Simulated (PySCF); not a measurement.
# C2H2BrF3: NMR shieldings, spin-spin couplings, relativistic core levels

Wanted: NMR shieldings, spin-spin couplings, relativistic core levels for C2H2BrF3 (`FC(F)(F)CBr`).

Programs: PySCF 2.14.0, with routines of our own; each step states its level. All values are computed. Atoms count from 0.

### 1 The system as given

8 atoms, charge 0, multiplicity 1; geometry from: GFN2-xTB.

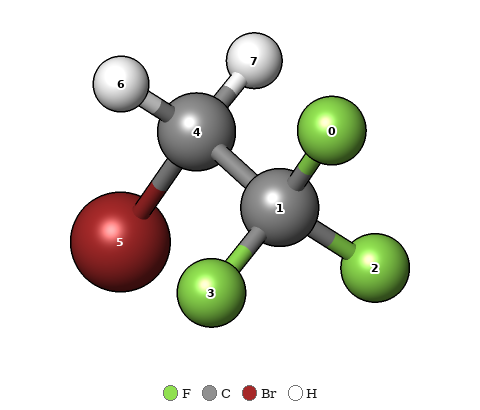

The starting geometry (fluorine green, carbon grey, bromine red, hydrogen white).

### 2 Geometry optimisation at PBE0-D3(BJ)/def2-SVP

What the job is given:

```
{"job": {"xc": "PBE0", "basis": "def2-SVP", "d3": "d3bj", "grid": 1, "maxiter": 30, "shake": 0.01, "kind": "geom"}, "charge": 0, "multiplicity": 1}
F     -1.404480     1.095010     0.068430
C     -0.746420    -0.026870    -0.117190
F     -1.298420    -0.927980     0.697520
F     -0.949120    -0.421360    -1.367440
C      0.731160     0.200810     0.141330
Br     1.716230    -1.430050    -0.107450
H      1.123770     0.951350    -0.545620
H      0.882430     0.539950     1.177950
```

Launch:

```
$ OMP_NUM_THREADS=1 python heavy_run.py task.json out
```

This one command runs all jobs of the session in turn.

Log:

```text
step   0  E = -2949.84901932  max force = 0.019777
step   1  E = -2949.84889044  max force = 0.016366
step   2  E = -2949.84989432  max force = 0.005190
step   3  E = -2949.85000719  max force = 0.001476
step   4  E = -2949.85007251  max force = 0.002178
step   5  E = -2949.85011809  max force = 0.002744
step   6  E = -2949.85013293  max force = 0.001144
step   7  E = -2949.85013382  max force = 0.000420
optimisation converged
```

Wall time 39 s (1 thread of Arm Neoverse V1, shared host); peak memory 0.48 GiB.

Step by step: (the energy doesn't fall at every step)

| step | energy from step 0 (eV) | largest force component (eV/Å) |
| --- | --- | --- |
| 0 | 0.0000 | 1.0170 |
| 1 | 0.0035 | 0.8416 |
| 2 | -0.0238 | 0.2669 |
| 3 | -0.0269 | 0.0759 |
| 4 | -0.0287 | 0.1120 |
| 5 | -0.0299 | 0.1411 |
| 6 | -0.0303 | 0.0588 |
| 7 | -0.0303 | 0.0216 |

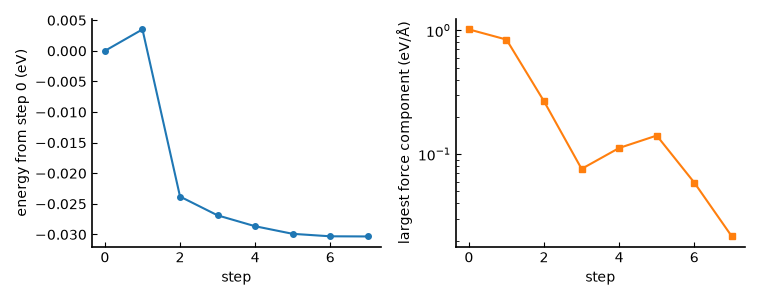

Energy and largest force along the relaxation.

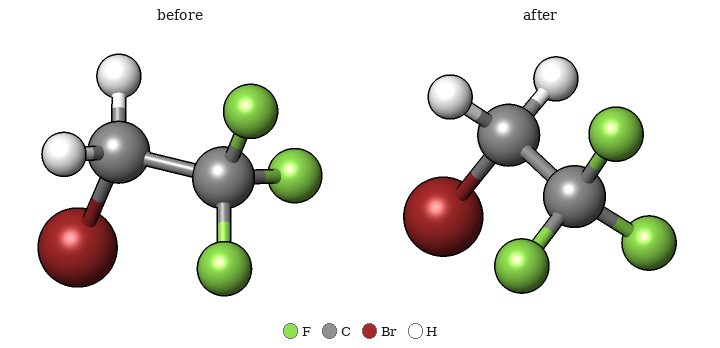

The geometry before (left) and after (right).

Close pairs (by a distance rule), those that changed most:

| bond | before (Å) | after (Å) | change (Å) |
| --- | --- | --- | --- |
| F0–C1 | 1.314 | 1.338 | +0.024 |
| C4–H6 | 1.091 | 1.097 | +0.006 |
| C1–C4 | 1.517 | 1.512 | -0.005 |
| C1–F2 | 1.334 | 1.330 | -0.005 |
| C4–H7 | 1.101 | 1.096 | -0.005 |
| C1–F3 | 1.327 | 1.329 | +0.002 |
| C4–Br5 | 1.921 | 1.922 | +0.000 |

The next job starts from the end point, and lists it.

| at the end point | value |
| --- | --- |
| point group (found at 0.08 Å tolerance) | Cs |
| rotational constants (GHz, main isotopes) | 5.360, 1.156, 1.148 |
| dipole moment (D) | 1.78 |

### 3 NMR shieldings: PBE0/pcJ-2 Br:dyall-v3z (triple-zeta basis), spin–orbit

What the job is given:

```
{"job": {"kind": "hnmr", "xc": "PBE0", "basis": {"default": "pcJ-2", "Br": "dyall-v3z"}, "rel": "so"}, "charge": 0, "multiplicity": 1}
F     -1.424451     1.042449    -0.276623
C     -0.590786     0.014167    -0.472806
F     -1.285888    -1.108452    -0.316578
F     -0.166466     0.066575    -1.730813
C      0.547352     0.119792     0.516918
Br     1.829472    -1.298747     0.326906
H      1.063570     1.074501     0.360709
H      0.136573     0.081918     1.532756
```

With the program's defaults for keys left out, this is: PBE0/pcJ-2 Br:dyall-v3z GIAO NMR shielding, X2C with spin-orbit coupling, screened-nuclear two-electron part, Gaussian nuclei, gas phase.

Log:

```text
spin-free SCF
coarse grid: 38536 points
cycle   1  E = -2982.9844461060  dE =  8.337e-01  |g| = 9.146e-01  |ddm| = 1.953e+00
cycle   2  E = -2982.8350235390  dE =  1.494e-01  |g| = 1.375e+00  |ddm| = 8.155e-01
cycle   3  E = -2983.1106765576  dE = -2.757e-01  |g| = 6.847e-02  |ddm| = 4.918e-01
cycle   4  E = -2983.1110156071  dE = -3.390e-04  |g| = 4.847e-02  |ddm| = 5.356e-02
cycle   5  E = -2983.1114735180  dE = -4.579e-04  |g| = 8.862e-03  |ddm| = 2.954e-02
cycle   6  E = -2983.1114921776  dE = -1.866e-05  |g| = 1.668e-03  |ddm| = 7.566e-03
cycle   7  E = -2983.1114926167  dE = -4.391e-07  |g| = 6.085e-04  |ddm| = 1.290e-03
final grid: 81048 points
cycle   8  E = -2983.1114221999  dE = -7.262e-07  |g| = 4.467e-03  |ddm| = 1.916e-03
cycle   9  E = -2983.1114221335  dE =  6.646e-08  |g| = 1.021e-03  |ddm| = 7.282e-04
cycle  10  E = -2983.1114220601  dE =  7.334e-08  |g| = 1.241e-03  |ddm| = 8.874e-04
cycle  11  E = -2983.1114222805  dE = -2.204e-07  |g| = 1.079e-04  |ddm| = 4.930e-04
cycle  12  E = -2983.1114222819  dE = -1.382e-09  |g| = 5.288e-06  |ddm| = 4.133e-05
converged SCF energy = -2983.1114222819
two-component SCF
cycle   1  E = -2983.0436691374  dE = -2.983e+03  |FDS-SDF| = 2.628e+01
cycle   2  E = -2983.1908696156  dE = -1.472e-01  |FDS-SDF| = 9.685e-02
cycle   3  E = -2983.1910103002  dE = -1.407e-04  |FDS-SDF| = 4.255e-03
cycle   4  E = -2983.1910217102  dE = -1.141e-05  |FDS-SDF| = 2.014e-03
cycle   5  E = -2983.1910232755  dE = -1.565e-06  |FDS-SDF| = 1.059e-03
cycle   6  E = -2983.1910239369  dE = -6.613e-07  |FDS-SDF| = 1.729e-04
cycle   7  E = -2983.1910239571  dE = -2.021e-08  |FDS-SDF| = 1.147e-04
cycle   8  E = -2983.1910239604  dE = -3.285e-09  |FDS-SDF| = 1.565e-05
converged, E = -2983.1910239604

Field gradients (au) and densities at the nuclei (bohr^-3)
atom        Vxx        Vyy        Vzz        centre      nuclear mean
  0 F     -1.3610    -1.4048     2.7659        452.757        452.735
  1 C      0.1865     0.2035    -0.3899        126.513        126.508
  2 F     -1.3472    -1.4383     2.7855        452.748        452.726
  3 F     -1.3458    -1.4383     2.7841        452.747        452.725
  4 C     -0.1045    -0.2515     0.3560        126.556        126.551
  5 Br    -4.2601    -4.5211     8.7812      44134.294      43494.772
  6 H     -0.1267    -0.1372     0.2640          0.473          0.473
  7 H     -0.1268    -0.1373     0.2641          0.473          0.473
without picture change
  5 Br                           9.0974                     78479.400

Core orbital energies (eV)
atom   shell        mean    spread
  5 Br 1s       -13365.218   0.000
  5 Br 2s        -1754.495   0.000
  5 Br 3s         -247.485   0.000
  5 Br 4s          -22.780   0.000
  5 Br 2p1/2     -1578.156   0.000
  5 Br 2p3/2     -1530.745   0.072
  5 Br 3p1/2      -185.781   0.000
  5 Br 3p3/2      -178.830   0.223
  5 Br 3d3/2       -71.854   0.253
  5 Br 3d5/2       -70.761   0.339

Shielding tensors (ppm)
atom      isotropic    diamagn.    paramagn.     s11        s22        s33       span
  0 F       257.32      466.84     -209.51     170.37     257.79     343.81     173.44
  1 C        53.81      236.60     -182.79      52.62      53.48      55.33       2.71
  2 F       263.77      466.66     -202.89     181.45     265.04     344.81     163.36
  3 F       264.01      466.58     -202.57     182.10     265.89     344.03     161.93
  4 C       156.07      243.14      -87.07     136.87     155.96     175.37      38.50
  5 Br     2685.21     2981.82     -296.61    2321.54    2449.05    3285.05     963.51
  6 H        27.72       28.58       -0.87      21.18      27.17      34.79      13.61
  7 H        27.72       28.60       -0.88      21.21      27.17      34.78      13.57
```

It took 7 min on 1 thread of Arm Neoverse V1, shared host; peak memory 2.3 GiB.

In short:

| quantity | value |
| --- | --- |
| energy from spin-orbit coupling | -0.0796 Eh |

### 4 Spin-spin couplings: PBE0/pcJ-2 Br:dyall-v3z (triple-zeta basis), spin–orbit

Settings changed since step 3:

```diff
@@ -1,2 +1,2 @@
-{"job": {"kind": "hnmr", "xc": "PBE0", "basis": {"default": "pcJ-2", "Br": "dyall-v3z"}, "rel": "so"}, "charge": 0, "multiplicity": 1}
+{"job": {"kind": "hj", "xc": "PBE0", "basis": {"default": "pcJ-2", "Br": "dyall-v3z"}, "rel": "so", "atoms": [5]}, "charge": 0, "multiplicity": 1}
 F     -1.424451     1.042449    -0.276623
```

With the program's defaults for keys left out, this is: PBE0/pcJ-2 Br:dyall-v3z indirect spin-spin coupling, X2C with spin-orbit coupling, screened-nuclear two-electron part, Gaussian nuclei, gas phase.

Log:

```text
spin-free SCF
coarse grid: 38536 points
cycle   1  E = -2982.9844461060  dE =  8.337e-01  |g| = 9.146e-01  |ddm| = 1.953e+00
cycle   2  E = -2982.8350235390  dE =  1.494e-01  |g| = 1.375e+00  |ddm| = 8.155e-01
cycle   3  E = -2983.1106765576  dE = -2.757e-01  |g| = 6.847e-02  |ddm| = 4.918e-01
cycle   4  E = -2983.1110156071  dE = -3.390e-04  |g| = 4.847e-02  |ddm| = 5.356e-02
cycle   5  E = -2983.1114735180  dE = -4.579e-04  |g| = 8.862e-03  |ddm| = 2.954e-02
cycle   6  E = -2983.1114921776  dE = -1.866e-05  |g| = 1.668e-03  |ddm| = 7.566e-03
cycle   7  E = -2983.1114926167  dE = -4.391e-07  |g| = 6.085e-04  |ddm| = 1.290e-03
final grid: 81048 points
cycle   8  E = -2983.1114221999  dE = -7.262e-07  |g| = 4.467e-03  |ddm| = 1.916e-03
cycle   9  E = -2983.1114221335  dE =  6.646e-08  |g| = 1.021e-03  |ddm| = 7.282e-04
cycle  10  E = -2983.1114220601  dE =  7.334e-08  |g| = 1.241e-03  |ddm| = 8.874e-04
cycle  11  E = -2983.1114222805  dE = -2.204e-07  |g| = 1.079e-04  |ddm| = 4.930e-04
cycle  12  E = -2983.1114222819  dE = -1.382e-09  |g| = 5.288e-06  |ddm| = 4.133e-05
converged SCF energy = -2983.1114222819
two-component SCF
cycle   1  E = -2983.0436691374  dE = -2.983e+03  |FDS-SDF| = 2.628e+01
cycle   2  E = -2983.1908696156  dE = -1.472e-01  |FDS-SDF| = 9.685e-02
cycle   3  E = -2983.1910103002  dE = -1.407e-04  |FDS-SDF| = 4.255e-03
cycle   4  E = -2983.1910217102  dE = -1.141e-05  |FDS-SDF| = 2.014e-03
cycle   5  E = -2983.1910232755  dE = -1.565e-06  |FDS-SDF| = 1.059e-03
cycle   6  E = -2983.1910239369  dE = -6.613e-07  |FDS-SDF| = 1.729e-04
cycle   7  E = -2983.1910239571  dE = -2.021e-08  |FDS-SDF| = 1.147e-04
cycle   8  E = -2983.1910239604  dE = -3.285e-09  |FDS-SDF| = 1.565e-05
converged, E = -2983.1910239604

Indirect spin-spin couplings
  i        j     bonds      J/Hz   K/1e19 T2/J   anisotropy/Hz
  5  79Br   0  19F    3      -36.59      -12.87        93.4
  5  79Br   1  13C    2        0.56        0.74        43.8
  5  79Br   2  19F    3       -7.52       -2.65        47.8
  5  79Br   3  19F    3       -7.61       -2.68        50.8
  5  79Br   4  13C    1     -115.10     -151.54        85.0
  5  79Br   6   1H    2       20.89        6.92       -34.2
  5  79Br   7   1H    2       20.86        6.91       -34.2
```

It took 5.6 min on 1 thread of Arm Neoverse V1, shared host; peak memory 1.8 GiB.

From this job:

| quantity | value |
| --- | --- |
| energy from spin-orbit coupling | -0.0796 Eh |

### 5 Relativistic core levels: PBE0/pcJ-2 Br:dyall-v3z (triple-zeta basis), spin–orbit

Settings changed since step 4:

```diff
@@ -1,2 +1,2 @@
-{"job": {"kind": "hj", "xc": "PBE0", "basis": {"default": "pcJ-2", "Br": "dyall-v3z"}, "rel": "so", "atoms": [5]}, "charge": 0, "multiplicity": 1}
+{"job": {"kind": "hxps", "xc": "PBE0", "basis": {"default": "pcJ-2", "Br": "dyall-v3z"}, "rel": "so", "holes": [[5, "3d"]]}, "charge": 0, "multiplicity": 1}
 F     -1.424451     1.042449    -0.276623
```

Level: PBE0/pcJ-2 Br:dyall-v3z core ionisation, delta-SCF with one localised hole, X2C with spin-orbit coupling, screened-nuclear two-electron part, Gaussian nuclei, gas phase.

Log:

```text
spin-free SCF
coarse grid: 38536 points
cycle   1  E = -2982.9844461060  dE =  8.337e-01  |g| = 9.146e-01  |ddm| = 1.953e+00
cycle   2  E = -2982.8350235390  dE =  1.494e-01  |g| = 1.375e+00  |ddm| = 8.155e-01
cycle   3  E = -2983.1106765576  dE = -2.757e-01  |g| = 6.847e-02  |ddm| = 4.918e-01
cycle   4  E = -2983.1110156071  dE = -3.390e-04  |g| = 4.847e-02  |ddm| = 5.356e-02
cycle   5  E = -2983.1114735180  dE = -4.579e-04  |g| = 8.862e-03  |ddm| = 2.954e-02
cycle   6  E = -2983.1114921776  dE = -1.866e-05  |g| = 1.668e-03  |ddm| = 7.566e-03
cycle   7  E = -2983.1114926167  dE = -4.391e-07  |g| = 6.085e-04  |ddm| = 1.290e-03
final grid: 81048 points
cycle   8  E = -2983.1114221999  dE = -7.262e-07  |g| = 4.467e-03  |ddm| = 1.916e-03
cycle   9  E = -2983.1114221335  dE =  6.646e-08  |g| = 1.021e-03  |ddm| = 7.282e-04
cycle  10  E = -2983.1114220601  dE =  7.334e-08  |g| = 1.241e-03  |ddm| = 8.874e-04
cycle  11  E = -2983.1114222805  dE = -2.204e-07  |g| = 1.079e-04  |ddm| = 4.930e-04
cycle  12  E = -2983.1114222819  dE = -1.382e-09  |g| = 5.288e-06  |ddm| = 4.133e-05
converged SCF energy = -2983.1114222819
two-component SCF
cycle   1  E = -2983.0436691374  dE = -2.983e+03  |FDS-SDF| = 2.628e+01
cycle   2  E = -2983.1908696156  dE = -1.472e-01  |FDS-SDF| = 9.685e-02
cycle   3  E = -2983.1910103002  dE = -1.407e-04  |FDS-SDF| = 4.255e-03
cycle   4  E = -2983.1910217102  dE = -1.141e-05  |FDS-SDF| = 2.014e-03
cycle   5  E = -2983.1910232755  dE = -1.565e-06  |FDS-SDF| = 1.059e-03
cycle   6  E = -2983.1910239369  dE = -6.613e-07  |FDS-SDF| = 1.729e-04
cycle   7  E = -2983.1910239571  dE = -2.021e-08  |FDS-SDF| = 1.147e-04
cycle   8  E = -2983.1910239604  dE = -3.285e-09  |FDS-SDF| = 1.565e-05
converged, E = -2983.1910239604

Field gradients (au) and densities at the nuclei (bohr^-3)
atom        Vxx        Vyy        Vzz        centre      nuclear mean
  0 F     -1.3610    -1.4048     2.7659        452.757        452.735
  1 C      0.1865     0.2035    -0.3899        126.513        126.508
  2 F     -1.3472    -1.4383     2.7855        452.748        452.726
  3 F     -1.3458    -1.4383     2.7841        452.747        452.725
  4 C     -0.1045    -0.2515     0.3560        126.556        126.551
  5 Br    -4.2601    -4.5211     8.7812      44134.294      43494.772
  6 H     -0.1267    -0.1372     0.2640          0.473          0.473
  7 H     -0.1268    -0.1373     0.2641          0.473          0.473
without picture change
  5 Br                           9.0974                     78479.400

Core orbital energies (eV)
atom   shell        mean    spread
  5 Br 1s       -13365.218   0.000
  5 Br 2s        -1754.495   0.000
  5 Br 3s         -247.485   0.000
  5 Br 4s          -22.780   0.000
  5 Br 2p1/2     -1578.156   0.000
  5 Br 2p3/2     -1530.745   0.072
  5 Br 3p1/2      -185.781   0.000
  5 Br 3p3/2      -178.830   0.223
  5 Br 3d3/2       -71.854   0.253
  5 Br 3d5/2       -70.761   0.339

hole in 3d5/2 of atom 5
cycle   1  E = -2980.0165725270  dE = -2.980e+03  |FDS-SDF| = 2.204e+00
cycle   2  E = -2980.1358592662  dE = -1.193e-01  |FDS-SDF| = 2.193e+00
cycle   3  E = -2980.3764888042  dE = -2.406e-01  |FDS-SDF| = 1.340e-01
cycle   4  E = -2980.3782257446  dE = -1.737e-03  |FDS-SDF| = 6.159e-02
cycle   5  E = -2980.3788000941  dE = -5.743e-04  |FDS-SDF| = 1.440e-02
cycle   6  E = -2980.3788290201  dE = -2.893e-05  |FDS-SDF| = 3.784e-03
cycle   7  E = -2980.3788314450  dE = -2.425e-06  |FDS-SDF| = 1.008e-03
cycle   8  E = -2980.3788317281  dE = -2.831e-07  |FDS-SDF| = 3.159e-04
cycle   9  E = -2980.3788317722  dE = -4.413e-08  |FDS-SDF| = 1.706e-04
converged, E = -2980.3788317722

Core binding energies (eV)
atom   line    delta-SCF   -orbital   splitting
  5 Br 3d5/2      76.452      70.76     1.093
```

It took 4 min on 1 thread of Arm Neoverse V1, shared host; peak memory 2.1 GiB.

Key values:

| quantity | value |
| --- | --- |
| energy from spin-orbit coupling | -0.0796 Eh |

### 6 Summary of results

```
                                                                                         quantity                                                            value
                                                                                      point group                                                               Cs
                                                             rotational constants (main isotopes)                                             5.36, 1.16, 1.15 GHz
energy from spin-orbit coupling (step 3, PBE0/pcJ-2 Br:dyall-v3z (triple-zeta basis), spin–orbit)                                                       -0.0796 Eh
                     shieldings (step 3, PBE0/pcJ-2 Br:dyall-v3z (triple-zeta basis), spin–orbit)  F0 257.3, C1 53.8, F2 263.8, F3 264.0, C4 156.1, Br5 2685.2 ppm
energy from spin-orbit coupling (step 4, PBE0/pcJ-2 Br:dyall-v3z (triple-zeta basis), spin–orbit)                                                       -0.0796 Eh
       largest reduced coupling (step 4, PBE0/pcJ-2 Br:dyall-v3z (triple-zeta basis), spin–orbit)                        Br5–C4: J = -115.1 Hz, K = -152·10¹⁹ T²/J
       Br5 3d5/2 binding energy (step 5, PBE0/pcJ-2 Br:dyall-v3z (triple-zeta basis), spin–orbit)                                           76.5 eV, 3d3/2 77.5 eV
energy from spin-orbit coupling (step 5, PBE0/pcJ-2 Br:dyall-v3z (triple-zeta basis), spin–orbit)                                                       -0.0796 Eh
```

What this shows: The optimisation took 7 steps and gained 0.030 eV; among the close pairs (by a distance rule), F0–C1 changed most, from 1.314 to 1.338 Å. No frequency check was run at this level, so the end point may be a saddle. In step 3, Br5 has the widest tensor, 964 ppm.
